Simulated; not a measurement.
# Honeycomb ZnO monolayer: how its atoms lie

Honeycomb ZnO monolayer; a = 3.271 Å in the plane. The picture shows the structure after relaxing cell and atoms with PBE with D3(BJ) dispersion.

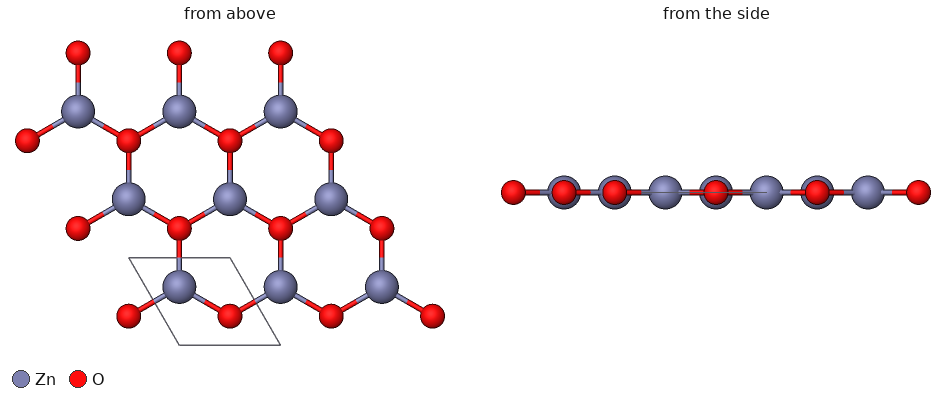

All atoms lie in one plane. Around each Zn lie three O, in a flat triangle, 1.89 Å away.

Cost of the run (cell relaxation, PBE-D3(BJ), ZnO, 2 atoms, k-mesh 12×12×1, cutoff 420 eV): 3.2 s of wall time on 8 threads of Intel Xeon Platinum 8581C at 2.10GHz (Emerald Rapids), shared host.
